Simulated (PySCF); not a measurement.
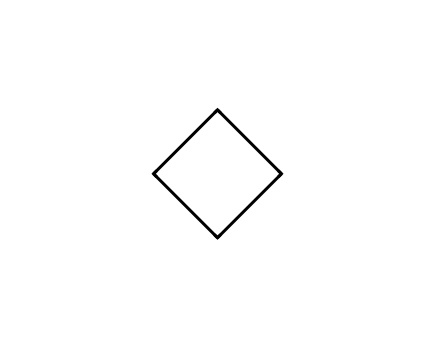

Structural formula above. Computed geometry: PBE0-D3(BJ)/def2-SVP optimisation. No frequency run is at hand to confirm it as a minimum.

Describe the 3D structure.

Formula C4H8. Its SMILES string is `C1CCC1`. Independent rings (smallest set): 1 of 4 members. The point group is D2d.

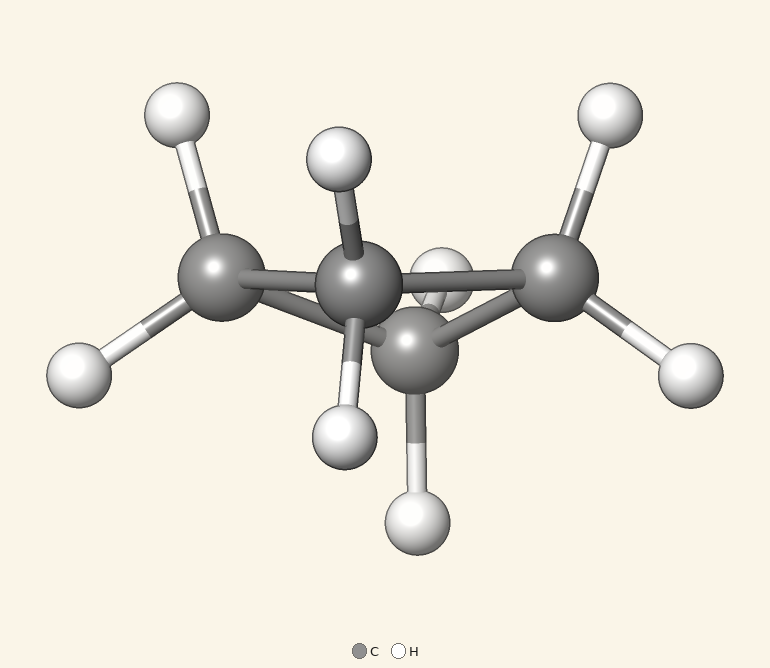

Timing: the PBE0-D3(BJ)/def2-SVP geometry optimisation behind this (12 atoms in its input) took 14 s of wall time on one thread of Arm Neoverse V2, with a peak memory of 0.39 GiB. The host was shared, so the time is rough.
